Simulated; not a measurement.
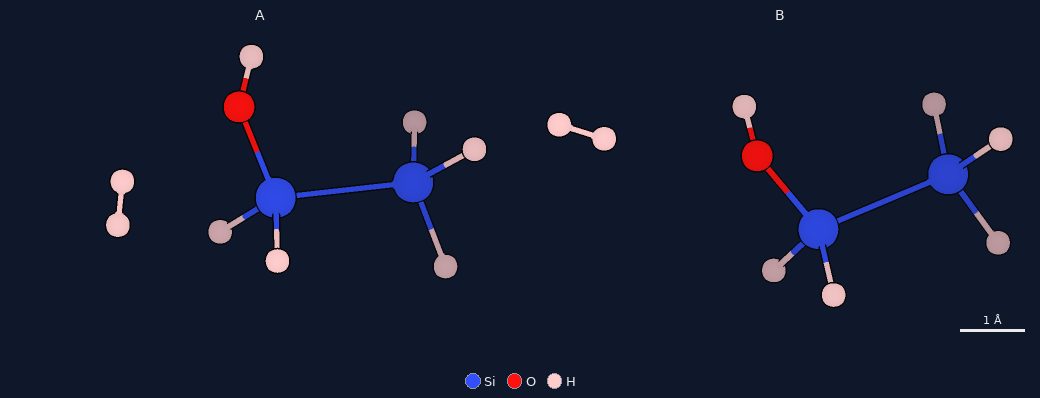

Two geometries of Si2H8O, drawn at one scale. One is the start of a relaxation, the other its converged end. The picture is a ball-and-stick view, seen at a tilt.

Computed with RKS PBE/6-31G* in the program. Set-up: no spin polarisation; force threshold 0.03 eV/Å; at most 50 steps.

Which one is relaxed?

Structure B is the relaxed one. The run was meant to prepare an end point of a later path (reaction) calculation, from a guessed geometry; whether the relaxed structure still is that end point isn't judged here. The atom that moves furthest after the best rigid fit is an H atom (2.11 Å). Largest moves by element: H 2.11 Å, O 0.78 Å, Si 0.63 Å. Some distances before and after: H–H 0.714 → 0.753 Å, O–Si 1.686 → 1.691 Å. The energy falls by 0.191 eV in 28 accepted moves (30 points after the start). Largest force component: 1.3 eV/Å at the start, 0.023 eV/Å at the end. The line search rejected the trial steps at points 6, 11 of the run, counted from 0. The forces were under the threshold at step 7 (counted from 0), but the run went on from there.

Limits of the set-up: the start holds two separate molecules, 2.2 Å apart at their closest, whose relative position is a soft coordinate and is computed without a dispersion correction.

Run time: the PBE/6-31G* relaxation behind this (11 atoms in its input) needed 55 s of wall time on one thread of Arm Neoverse V2, with a peak memory of 0.11 GiB. Launch command: `dft run input.yaml --threads 1 --pin off --max-ram 2048MiB --backend cpu --events-out ev --progress --plain --runs-dir out`. The host was shared, so the time is rough. The program was a development build.
